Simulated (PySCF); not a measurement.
## Run report: CH8OSi, geometry relaxation

CH8OSi, computed with PBE0-D3(BJ)/def2-SVPD geometry optimisation, gas phase (PySCF 2.14.0).

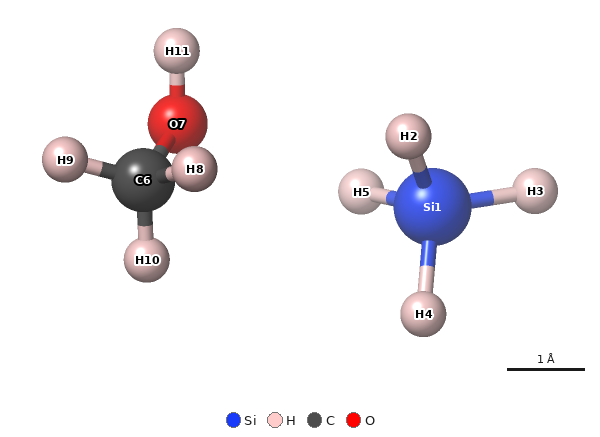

Fig. 1: The starting structure (ball-and-stick view, seen at a tilt; atoms are numbered from 1 in the order of the input). Bond lengths as drawn: C–H 1.08 to 1.11 Å, C–O 1.41 Å, H–O 0.97 Å and H–Si 1.42 to 1.49 Å.

**The input**
```
{"job": {"xc": "PBE0", "basis": "def2-SVPD", "d3": "d3bj", "grid": 2, "kind": "geom", "shake": 0.01}, "charge": 0, "multiplicity": 1, "parts": [{"atoms": "0-4", "charge": 0, "multiplicity": 1}, {"atoms": "5-10", "charge": 0, "multiplicity": 1}]}
Si     0.137970    -0.078732     0.040277
H     -0.481285    -1.342693    -0.332465
H      1.247756    -0.318386     0.894461
H      0.626620     0.610785    -1.182511
H     -0.841818     0.783378     0.724371
C     -3.385376    -0.066959    -1.837108
O     -3.329393     0.021895    -0.432196
H     -2.799104    -0.928412    -2.205740
H     -4.412821    -0.132768    -2.183894
H     -2.928181     0.835226    -2.210302
H     -3.724104    -0.778771    -0.041812
```

The first line tells a small driver script what to run in PySCF; the rest is the geometry in Å.

Run on 1 CPU thread, shared host.

Launched with:
```bash
OMP_NUM_THREADS=1 python <driver script> task.json out
```

**The program's output**
```
step   0  E = -407.17033942  max force = 0.023448
step   1  E = -407.17400311  max force = 0.003968
step   2  E = -407.17414038  max force = 0.000633
step   3  E = -407.17424433  max force = 0.001606
step   4  E = -407.17472873  max force = 0.007972
step   5  E = -407.17476248  max force = 0.014821
step   6  E = -407.17532283  max force = 0.007700
step   7  E = -407.17562480  max force = 0.004387
step   8  E = -407.17587228  max force = 0.002053
step   9  E = -407.17592539  max force = 0.001725
step  10  E = -407.17598990  max force = 0.001163
step  11  E = -407.17605789  max force = 0.000302
step  12  E = -407.17607095  max force = 0.000239
optimisation converged
```

**Trajectory as extended XYZ (Å, eV, eV/Å), 13 frames, from step=0 to step=12**
```
11
Properties=species:S:1:pos:R:3:forces:R:3 step=0 energy=-11079.66928
Si    0.1380   -0.0787    0.0403   -0.7630   0.7167  -0.7118
H    -0.4813   -1.3427   -0.3325   -0.2846  -0.6289  -0.1836
H     1.2478   -0.3184    0.8945    1.2057  -0.2962   0.9147
H     0.6266    0.6108   -1.1825    0.0219   0.0479  -0.1519
H    -0.8418    0.7834    0.7244   -0.1611   0.1645   0.1583
C    -3.3854   -0.0670   -1.8371    0.3521  -0.5593   0.6712
O    -3.3294    0.0219   -0.4322   -0.3346  -0.6203   0.3952
H    -2.7991   -0.9284   -2.2057   -0.1052   0.0268  -0.0989
H    -4.4128   -0.1328   -2.1839   -0.4496  -0.0339  -0.3439
H    -2.9282    0.8352   -2.2103    0.2082   0.5694  -0.3641
H    -3.7241   -0.7788   -0.0418    0.3101   0.6133  -0.2852
11
Properties=species:S:1:pos:R:3:forces:R:3 step=1 energy=-11079.76898
Si    0.0995   -0.0783    0.1655   -0.1987   0.0325  -0.1184
H    -0.5371   -1.3795   -0.1945   -0.0173   0.0016   0.0094
H     1.2811   -0.3516    1.0155    0.2040  -0.0351   0.1162
H     0.5475    0.6048   -1.0847   -0.0240   0.0055   0.0057
H    -0.8592    0.7861    0.9061    0.0189  -0.0079   0.0075
C    -3.3591   -0.0574   -1.9555   -0.0813   0.0966  -0.0547
O    -3.3373    0.0559   -0.5552    0.0981   0.1668  -0.0912
H    -2.7441   -0.8962   -2.3218    0.0271  -0.0282   0.0066
H    -4.3858   -0.1691   -2.3494    0.0510  -0.0182   0.0107
H    -2.9414    0.8738   -2.3625   -0.0066  -0.0346   0.0131
H    -3.6228   -0.7675   -0.1627   -0.0714  -0.1790   0.0952
11
Properties=species:S:1:pos:R:3:forces:R:3 step=2 energy=-11079.77271
Si    0.0942   -0.0797    0.1689   -0.0326  -0.0053  -0.0153
H    -0.5480   -1.3797   -0.1860   -0.0058   0.0017   0.0160
H     1.2961   -0.3535    1.0106    0.0288  -0.0024  -0.0048
H     0.5273    0.6063   -1.0845   -0.0203   0.0032   0.0007
H    -0.8552    0.7844    0.9199    0.0104  -0.0014   0.0238
C    -3.3570   -0.0556   -1.9611   -0.0095   0.0003  -0.0194
O    -3.3304    0.0594   -0.5608    0.0144  -0.0026   0.0148
H    -2.7403   -0.8962   -2.3234    0.0081   0.0006  -0.0078
H    -4.3824   -0.1722   -2.3531    0.0082  -0.0108   0.0032
H    -2.9400    0.8735   -2.3707    0.0000  -0.0022   0.0011
H    -3.6194   -0.7653   -0.1633   -0.0018   0.0190  -0.0123
11
Properties=species:S:1:pos:R:3:forces:R:3 step=3 energy=-11079.77554
Si    0.0850   -0.0820    0.1761    0.0637  -0.0169   0.0395
H    -0.5639   -1.3815   -0.1668   -0.0017  -0.0022   0.0176
H     1.3118   -0.3557    0.9931   -0.0676   0.0132  -0.0648
H     0.4914    0.6084   -1.0838   -0.0238   0.0005  -0.0027
H    -0.8467    0.7806    0.9499    0.0053  -0.0003   0.0305
C    -3.3505   -0.0553   -1.9702    0.0310  -0.0322   0.0043
O    -3.3175    0.0662   -0.5701   -0.0129  -0.0694   0.0393
H    -2.7320   -0.8959   -2.3309   -0.0012   0.0144  -0.0035
H    -4.3763   -0.1785   -2.3566   -0.0161  -0.0037  -0.0054
H    -2.9373    0.8728   -2.3841   -0.0002   0.0140  -0.0154
H    -3.6117   -0.7560   -0.1677    0.0235   0.0826  -0.0395
11
Properties=species:S:1:pos:R:3:forces:R:3 step=4 energy=-11079.78872
Si    0.0276   -0.0953    0.2227    0.4084  -0.0387   0.1334
H    -0.6513   -1.3964   -0.0411    0.0099  -0.0207   0.0227
H     1.3799   -0.3653    0.8657   -0.4100   0.0591  -0.1900
H     0.2619    0.6190   -1.0665   -0.0416  -0.0119  -0.0099
H    -0.7859    0.7534    1.1315   -0.0188  -0.0004   0.0532
C    -3.3065   -0.0539   -2.0251    0.1824  -0.1567   0.1080
O    -3.2320    0.1065   -0.6285   -0.1164  -0.2672   0.1245
H    -2.6791   -0.8940   -2.3775   -0.0344   0.0573   0.0007
H    -4.3370   -0.2141   -2.3754   -0.0987   0.0242  -0.0292
H    -2.9205    0.8679   -2.4719   -0.0043   0.0700  -0.0643
H    -3.5556   -0.6937   -0.1940    0.1234   0.2851  -0.1493
11
Properties=species:S:1:pos:R:3:forces:R:3 step=5 energy=-11079.78964
Si   -0.0686   -0.1161    0.2963    0.7621  -0.0069  -0.0201
H    -0.7623   -1.4278    0.1657    0.0034  -0.0378   0.0267
H     1.4144   -0.3697    0.6316   -0.7222   0.0783  -0.1181
H    -0.1135    0.6299   -0.9941   -0.0150  -0.0336   0.0036
H    -0.6670    0.7037    1.3818   -0.0583  -0.0064   0.0601
C    -3.2286   -0.0535   -2.1063    0.3338  -0.2166   0.2005
O    -3.0867    0.1701   -0.7214   -0.2859  -0.4285   0.2453
H    -2.5918   -0.8914   -2.4515   -0.0633   0.0846   0.0094
H    -4.2672   -0.2628   -2.3939   -0.1550   0.0451  -0.0356
H    -2.8906    0.8573   -2.6068   -0.0121   0.1092  -0.1165
H    -3.4510   -0.5864   -0.2353    0.2124   0.4125  -0.2552
11
Properties=species:S:1:pos:R:3:forces:R:3 step=6 energy=-11079.80489
Si   -0.0192   -0.1043    0.2522    0.3852  -0.0303   0.0942
H    -0.7066   -1.4129    0.0574    0.0103  -0.0203   0.0114
H     1.3917   -0.3669    0.7532   -0.3959   0.0551  -0.1320
H     0.0789    0.6231   -1.0456   -0.0377  -0.0125  -0.0158
H    -0.7390    0.7266    1.2542   -0.0200  -0.0052   0.0321
C    -3.2626   -0.0538   -2.0593    0.1544  -0.1222   0.1051
O    -3.1608    0.1370   -0.6676   -0.0959  -0.2106   0.0899
H    -2.6320   -0.8923   -2.4091   -0.0280   0.0467   0.0109
H    -4.2992   -0.2352   -2.3813   -0.0804   0.0251  -0.0276
H    -2.9013    0.8640   -2.5350   -0.0035   0.0550  -0.0488
H    -3.5032   -0.6412   -0.2110    0.1115   0.2192  -0.1193
11
Properties=species:S:1:pos:R:3:forces:R:3 step=7 energy=-11079.81310
Si   -0.0351   -0.1065    0.2530    0.2080  -0.0185   0.0641
H    -0.7181   -1.4209    0.0790    0.0072  -0.0147   0.0005
H     1.3764   -0.3633    0.7212   -0.2256   0.0343  -0.0746
H     0.0273    0.6203   -1.0468   -0.0303  -0.0088  -0.0163
H    -0.7371    0.7162    1.2758   -0.0129  -0.0046   0.0121
C    -3.2435   -0.0532   -2.0610    0.0830  -0.0638   0.0605
O    -3.1372    0.1452   -0.6713   -0.0447  -0.1018   0.0373
H    -2.6138   -0.8914   -2.4101   -0.0122   0.0241   0.0084
H    -4.2828   -0.2361   -2.3780   -0.0396   0.0159  -0.0134
H    -2.8889    0.8639   -2.5455    0.0025   0.0276  -0.0217
H    -3.4819   -0.6261   -0.2102    0.0646   0.1104  -0.0570
11
Properties=species:S:1:pos:R:3:forces:R:3 step=8 energy=-11079.81984
Si   -0.0897   -0.1161    0.2581   -0.1055   0.0172  -0.0188
H    -0.7550   -1.4469    0.1414   -0.0043  -0.0061  -0.0125
H     1.3362   -0.3507    0.6219    0.0968  -0.0063   0.0221
H    -0.1383    0.6092   -1.0422    0.0066  -0.0063  -0.0068
H    -0.7292    0.6867    1.3387   -0.0127  -0.0031  -0.0190
C    -3.1860   -0.0498   -2.0685   -0.0286   0.0299  -0.0159
O    -3.0631    0.1738   -0.6851    0.0095   0.0564  -0.0215
H    -2.5575   -0.8886   -2.4134    0.0120  -0.0131   0.0051
H    -4.2312   -0.2405   -2.3683    0.0275   0.0009   0.0116
H    -2.8485    0.8625   -2.5770    0.0158  -0.0134   0.0171
H    -3.4148   -0.5789   -0.2067   -0.0171  -0.0560   0.0386
11
Properties=species:S:1:pos:R:3:forces:R:3 step=9 energy=-11079.82128
Si   -0.0834   -0.1150    0.2473   -0.0887   0.0095  -0.0094
H    -0.7458   -1.4459    0.1144   -0.0001  -0.0047  -0.0085
H     1.3349   -0.3480    0.6464    0.0695  -0.0029   0.0141
H    -0.0997    0.6063   -1.0564   -0.0043  -0.0040  -0.0076
H    -0.7507    0.6911    1.3080   -0.0056  -0.0039  -0.0130
C    -3.1915   -0.0488   -2.0564   -0.0207   0.0218  -0.0162
O    -3.0782    0.1688   -0.6713    0.0165   0.0433  -0.0153
H    -2.5634   -0.8887   -2.4000    0.0091  -0.0092   0.0054
H    -4.2348   -0.2343   -2.3650    0.0206   0.0007   0.0085
H    -2.8458    0.8641   -2.5582    0.0129  -0.0106   0.0131
H    -3.4247   -0.5901   -0.1984   -0.0091  -0.0400   0.0286
11
Properties=species:S:1:pos:R:3:forces:R:3 step=10 energy=-11079.82304
Si   -0.0955   -0.1172    0.2319   -0.0598   0.0046  -0.0042
H    -0.7459   -1.4537    0.0929    0.0015  -0.0026  -0.0037
H     1.3215   -0.3388    0.6487    0.0387  -0.0003   0.0054
H    -0.0998    0.5979   -1.0755   -0.0071  -0.0013  -0.0055
H    -0.7813    0.6879    1.2809    0.0005  -0.0044  -0.0069
C    -3.1793   -0.0454   -2.0402   -0.0164   0.0128  -0.0169
O    -3.0760    0.1716   -0.6543    0.0173   0.0307  -0.0089
H    -2.5520   -0.8882   -2.3786    0.0067  -0.0062   0.0058
H    -4.2208   -0.2265   -2.3567    0.0153   0.0008   0.0050
H    -2.8249    0.8657   -2.5389    0.0097  -0.0080   0.0118
H    -3.4181   -0.5912   -0.1836   -0.0065  -0.0262   0.0182
11
Properties=species:S:1:pos:R:3:forces:R:3 step=11 energy=-11079.82489
Si   -0.1361   -0.1238    0.2008   -0.0015   0.0009   0.0062
H    -0.7575   -1.4751    0.0644    0.0006   0.0024   0.0020
H     1.2863   -0.3167    0.6247   -0.0075   0.0001  -0.0085
H    -0.1441    0.5798   -1.1128   -0.0045   0.0036  -0.0006
H    -0.8397    0.6740    1.2423    0.0110  -0.0020   0.0057
C    -3.1387   -0.0381   -2.0087   -0.0071  -0.0024  -0.0155
O    -3.0551    0.1842   -0.6222    0.0051  -0.0013   0.0035
H    -2.5128   -0.8877   -2.3328    0.0010  -0.0006   0.0044
H    -4.1762   -0.2122   -2.3398    0.0038   0.0010  -0.0013
H    -2.7674    0.8674   -2.5047    0.0045  -0.0022   0.0042
H    -3.3925   -0.5822   -0.1526   -0.0053   0.0003   0.0000
11
Properties=species:S:1:pos:R:3:forces:R:3 step=12 energy=-11079.82524
Si   -0.1394   -0.1234    0.2051    0.0091  -0.0015   0.0000
H    -0.7631   -1.4742    0.0754    0.0001   0.0028   0.0008
H     1.2884   -0.3181    0.6108   -0.0123   0.0006  -0.0071
H    -0.1627    0.5827   -1.1069   -0.0006   0.0029   0.0005
H    -0.8281    0.6728    1.2577    0.0040   0.0000   0.0037
C    -3.1353   -0.0393   -2.0136    0.0008  -0.0054  -0.0035
O    -3.0517    0.1853   -0.6273   -0.0023  -0.0039   0.0069
H    -2.5088   -0.8891   -2.3359   -0.0002  -0.0003   0.0030
H    -4.1727   -0.2147   -2.3441    0.0008   0.0018  -0.0029
H    -2.7645    0.8656   -2.5109    0.0041  -0.0009   0.0030
H    -3.3935   -0.5784   -0.1562   -0.0034   0.0038  -0.0045
```

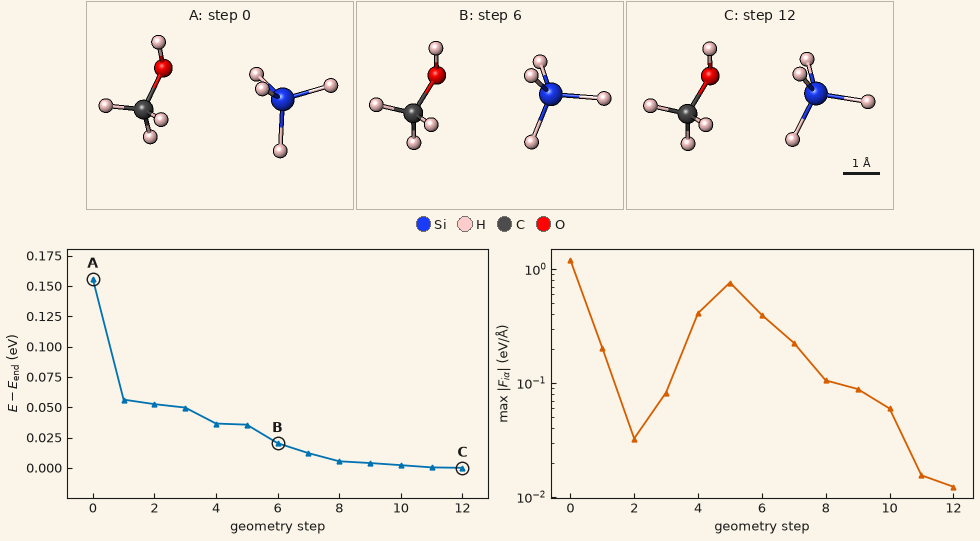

Fig. 2: Frames of the relaxation (ball-and-stick view, seen on its broad side) above the curves, on which the letters mark them (steps are counted from 0).

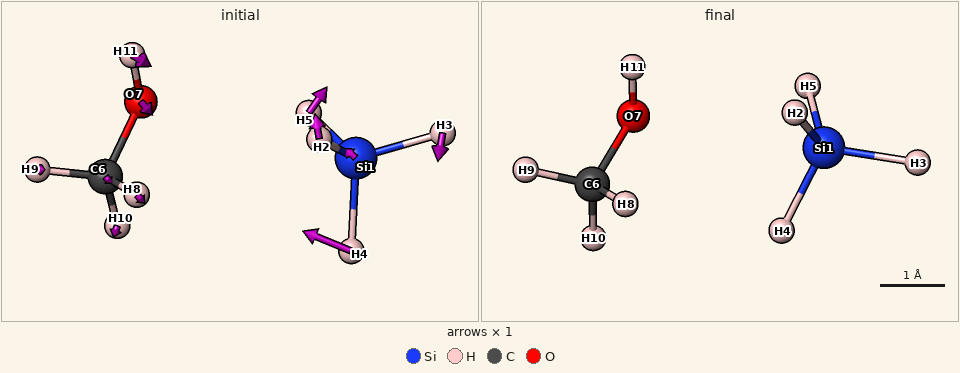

Fig. 3: Before (left) and after (right) the relaxation, at one scale (ball-and-stick view, seen on its broad side). The pink arrows give the displacements, at true length. The largest move after the best rigid fit is that of H4, 0.85 Å. Largest moves by element: H 0.85 Å, O 0.31 Å, Si 0.25 Å, C 0.17 Å. Distances before and after: Si1–H3 1.421 → 1.497 Å, Si1–H2 1.456 → 1.493 Å, C6–H10 1.078 → 1.097 Å, C6–H9 1.086 → 1.103 Å. Among the angles that change: H2–Si1–H3 109.9° → 107.7°. Over 12 geometry steps the energy falls by 0.156 eV. The largest force component goes from 1.2 to 0.012 eV/Å. (Atoms are counted from 1 in the order of the input.)

**Results in brief**

| quantity | value |
| --- | --- |
| outcome | converged |
| total energy | −407.176071 hartree |
| dipole moment | 1.84 D |
| point group | C1 |
| wall time | 56 s |
| peak memory | 0.57 GiB |

Hardware: one thread of Arm Neoverse V2. The machine was shared with other jobs.
